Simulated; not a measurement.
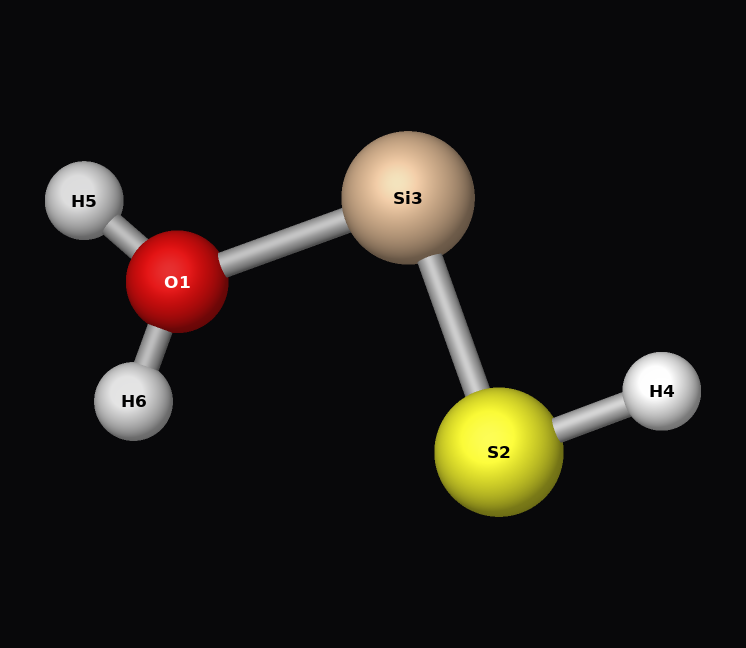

The atoms are numbered. The species has charge +1 and is a spin singlet. The geometry was computed by an optimisation with PBE0-D4/def2-TZVP. No frequency run is at hand to confirm it as a minimum.

What are the angles Si3–O1–H5, Si3–O1–H6, H5–O1–H6, Si3–S2–H4, O1–Si3–S2?

```json
{"angle": "Si3–O1–H5", "degrees": "120.5"}
{"angle": "Si3–O1–H6", "degrees": "129.0"}
{"angle": "H5–O1–H6", "degrees": "110.6"}
{"angle": "Si3–S2–H4", "degrees": "91.1"}
{"angle": "O1–Si3–S2", "degrees": "91.6"}
```

Time and hardware: the PBE0-D4/def2-TZVP run behind this (6 atoms in its input) needed 5 s (wall time) on 2 threads of AMD EPYC 9R45. The host was shared with other jobs. The program was a development build.
